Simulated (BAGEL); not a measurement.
# AlSiH4SO (SMILES [SiH3][O][Al][SH]): UHF/def2-SVP (density fitting with qzvpp-jkfit)

Aim: the energy change on altering one bond length of AlSiH4SO at UHF/def2-SVP (density fitting with qzvpp-jkfit), from 2 runs. 

Program for the calculation: BAGEL 1.2.2.

31 further runs of the same task are left out: 31 set aside as unsound or not needed.

**1. The structure to begin with**

AlSiH4SO has 8 atoms, charge 0, and is taken as a doublet. SMILES: `[SiH3][O][Al][SH]`. The shape is that of a PBE0-D4/def2-TZVP optimisation. This is one conformer, not always the lowest.

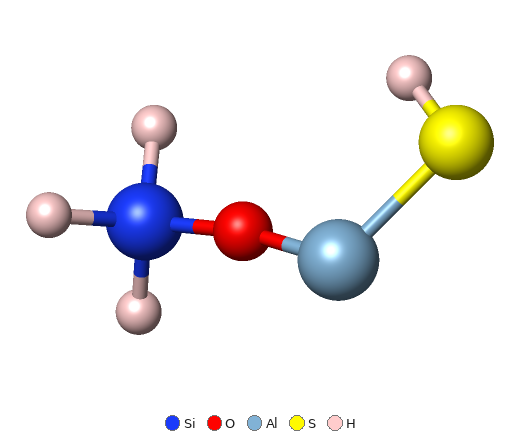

Viewed from a chosen angle; silicon blue, oxygen red, aluminium light blue, sulfur yellow, hydrogen pink.

**2. A single-point energy at UHF/def2-SVP (density fitting with qzvpp-jkfit)**

Input file input.json:

```json
{ "bagel": [

{
  "title": "molecule",
  "basis": "svp",
  "df_basis": "qzvpp-jkfit",
  "angstrom": true,
  "geometry": [
    { "atom": "Si", "xyz": [      -0.153900,       1.473700,      -0.237300 ] },
    { "atom": "O", "xyz": [       0.275800,       0.039900,       0.401500 ] },
    { "atom": "Al", "xyz": [       0.821700,      -1.305500,       1.256700 ] },
    { "atom": "S", "xyz": [       0.335700,      -3.294000,       0.439800 ] },
    { "atom": "H", "xyz": [      -1.124000,       1.261000,      -1.343900 ] },
    { "atom": "H", "xyz": [      -0.788200,       2.330800,       0.799100 ] },
    { "atom": "H", "xyz": [       1.042900,       2.173300,      -0.774500 ] },
    { "atom": "H", "xyz": [      -0.317600,      -2.736300,      -0.597200 ] }
  ]
},

{
  "title": "uhf",
  "nopen": 1
},

{
  "title": "print",
  "file": "orbitals.molden",
  "orbitals": true
}

]}
```

Run with:

```bash
$ BAGEL_NUM_THREADS=1 BAGEL input.json > input.out
```

The program printed:

```text
* using 1 threads per process

  ===============================================================
  ===============================================================

  *** Geometry ***

  { "atom" : "Si", "xyz" : [     -0.290829,      2.784889,     -0.448432 ] },
  { "atom" : "O", "xyz" : [      0.521186,      0.075400,      0.758725 ] },
  { "atom" : "Al", "xyz" : [      1.552788,     -2.467037,      2.374819 ] },
  { "atom" : "S", "xyz" : [      0.634381,     -6.224758,      0.831102 ] },
  { "atom" : "H", "xyz" : [     -2.124052,      2.382945,     -2.539603 ] },
  { "atom" : "H", "xyz" : [     -1.489482,      4.404574,      1.510080 ] },
  { "atom" : "H", "xyz" : [      1.970795,      4.106942,     -1.463593 ] },
  { "atom" : "H", "xyz" : [     -0.600177,     -5.170858,     -1.128544 ] },

  Number of auxiliary basis functions:      533

  Since a DF basis is specified, we compute 2- and 3-index integrals:
    o Being stored without compression. Storage requirement is 0.033 GB

  Number of basis functions:       88
  Number of electrons      :       55

    * METHOD: MOLECULE                             0.31

  *** Open-shell HF ***

  === Nuclear Repulsion ===
   235.6961669226

      * DIIS with orbital gradients will be used.

  === UHF iteration (svp) ===
      0      -1005.11373294          0.03435987           0.21
      1      -1005.23320059          0.02741573           0.23
      2      -1005.28596391          0.01908959           0.20
      3      -1005.33711224          0.00110505           0.20
      4      -1005.33821272          0.00032700           0.21
      5      -1005.33837446          0.00013921           0.20
      6      -1005.33841784          0.00004641           0.24
      7      -1005.33842708          0.00001572           0.22
      8      -1005.33842903          0.00000489           0.22
      9      -1005.33842931          0.00000189           0.23
     10      -1005.33842934          0.00000103           0.23
     11      -1005.33842936          0.00000040           0.22
     12      -1005.33842936          0.00000016           0.22
     13      -1005.33842936          0.00000007           0.24
     14      -1005.33842936          0.00000004           0.23
     15      -1005.33842936          0.00000002           0.22
     16      -1005.33842936          0.00000001           0.20
    * SCF iteration converged.

    * S^2 (UHF) is 0.7534

    * Permanent dipole moment:
           (   -0.076925,    -0.466637,    -0.136823) a.u.

    * METHOD: UHF                                  3.98

    * METHOD: PRINT                                0.01

  ===============================================================
```

Wall time 4.8 s (1 thread of Intel Xeon 6975P-C (Granite Rapids), shared host); peak memory 0.14 GiB.

**3. The distorted shape**

Input file job.json:

```json
{ "bagel" : [

{
  "title" : "molecule",
  "basis" : "svp",
  "df_basis" : "qzvpp-jkfit",
  "angstrom" : true,
  "geometry" : [
    { "atom" : "Si", "xyz" : [       0.137142,       1.537513,       0.094693 ] },
    { "atom" : "O", "xyz" : [       0.566842,       0.103713,       0.733493 ] },
    { "atom" : "Al", "xyz" : [       1.112742,      -1.241687,       1.588693 ] },
    { "atom" : "S", "xyz" : [       0.626742,      -3.230187,       0.771793 ] },
    { "atom" : "H", "xyz" : [      -1.124000,       1.261000,      -1.343900 ] },
    { "atom" : "H", "xyz" : [      -0.497158,       2.394613,       1.131093 ] },
    { "atom" : "H", "xyz" : [       1.333942,       2.237113,      -0.442507 ] },
    { "atom" : "H", "xyz" : [      -0.026558,      -2.672487,      -0.265207 ] }
  ]
},

{ "title" : "uhf", "nopen" : 1 },

{ "title" : "print", "file" : "orbitals.molden", "orbitals" : true }

]}
```

Run with:

```bash
$ BAGEL_NUM_THREADS=1 BAGEL job.json > job.out
```

The program printed:

```text
* using 1 threads per process

  ===============================================================
  ===============================================================

  *** Geometry ***

  { "atom" : "Si", "xyz" : [      0.259161,      2.905478,      0.178944 ] },
  { "atom" : "O", "xyz" : [      1.071176,      0.195989,      1.386101 ] },
  { "atom" : "Al", "xyz" : [      2.102778,     -2.346448,      3.002195 ] },
  { "atom" : "S", "xyz" : [      1.184371,     -6.104169,      1.458477 ] },
  { "atom" : "H", "xyz" : [     -2.124052,      2.382945,     -2.539603 ] },
  { "atom" : "H", "xyz" : [     -0.939492,      4.525163,      2.137456 ] },
  { "atom" : "H", "xyz" : [      2.520785,      4.227531,     -0.836217 ] },
  { "atom" : "H", "xyz" : [     -0.050187,     -5.050269,     -0.501169 ] },

  Number of auxiliary basis functions:      533

  Since a DF basis is specified, we compute 2- and 3-index integrals:
    o Being stored without compression. Storage requirement is 0.033 GB

  Number of basis functions:       88
  Number of electrons      :       55

    * METHOD: MOLECULE                             0.25

  *** Open-shell HF ***

  === Nuclear Repulsion ===
   234.1066261804

      * DIIS with orbital gradients will be used.

  === UHF iteration (svp) ===
      0      -1005.07508094          0.03423483           0.19
      1      -1005.19204138          0.02739149           0.19
      2      -1005.24427671          0.01921360           0.17
      3      -1005.29612170          0.00108002           0.18
      4      -1005.29719938          0.00032802           0.17
      5      -1005.29736089          0.00013840           0.17
      6      -1005.29740408          0.00004646           0.16
      7      -1005.29741337          0.00001581           0.17
      8      -1005.29741533          0.00000528           0.19
      9      -1005.29741563          0.00000202           0.18
     10      -1005.29741567          0.00000101           0.18
     11      -1005.29741569          0.00000047           0.17
     12      -1005.29741569          0.00000018           0.18
     13      -1005.29741569          0.00000008           0.17
     14      -1005.29741569          0.00000004           0.16
     15      -1005.29741569          0.00000002           0.15
     16      -1005.29741569          0.00000001           0.16
    * SCF iteration converged.

    * S^2 (UHF) is 0.7535

    * Permanent dipole moment:
           (   -0.328851,    -0.476684,    -0.427518) a.u.

    * METHOD: UHF                                  3.15

    * METHOD: PRINT                                0.01

  ===============================================================
```

It took 3.9 s on 1 thread of Intel Xeon 6975P-C (Granite Rapids), shared host; peak memory 0.14 GiB.

**4. Summary of results**

Level: UHF/def2-SVP (density fitting with qzvpp-jkfit).

| quantity | value |
| --- | --- |
| first shape: total energy | -1005.33843 Eh |
| first shape: dipole moment | 1.25 D |
| first shape: ⟨S²⟩ | 0.753 |
| distorted shape: total energy | -1005.29742 Eh |
| distorted shape: dipole moment | 1.83 D |
| distorted shape: ⟨S²⟩ | 0.753 |
| energy change with the Si1–H5 bond stretched from 1.487 to 1.933 Å | 1.116 eV |

What this shows: With the Si1–H5 bond stretched from 1.487 to 1.933 Å the energy rises by 1.12 eV (26 kcal/mol). The first shape isn't relaxed at this level, so the change isn't measured from a minimum.
